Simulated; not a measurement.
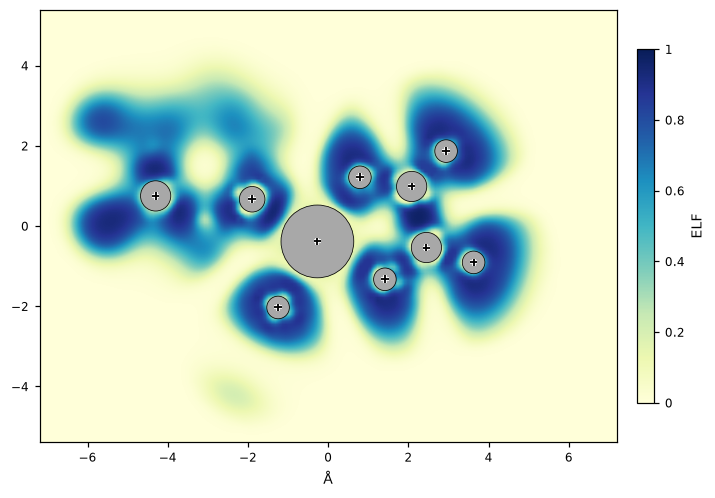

The ELF on a plane through atoms (crosses mark nuclei in the plane; grey discs cover the cores).

The calculation used UKS PBE0-D4/def2-TZVP.

Candidates:
A. C14H10CoN2O8 (charge −2, doublet)
B. C10H6CrF12O6 (quintet)

> Which system is this?

Candidate A: C14H10CoN2O8 on the plane of atoms O24, Co1 and O29, which holds Co, N, C and O. C–O (1.23 Å): the ELF peaks at about 0.85 between the atoms (a polar covalent bond). Co–O (1.92 Å): the ELF peaks at about 0.90 in the valence shell of O, 0.6 Å from its nucleus, and is about 0.20 at the midpoint.

Run times: of two timed runs behind this (PBE0-D4/def2-TZVP single point), the shorter took 20 s of wall time and the longer 21 s, on one NVIDIA H100 GPU, with 2 threads of AMD EPYC 7R13. Shared hosts and GPUs; development build.
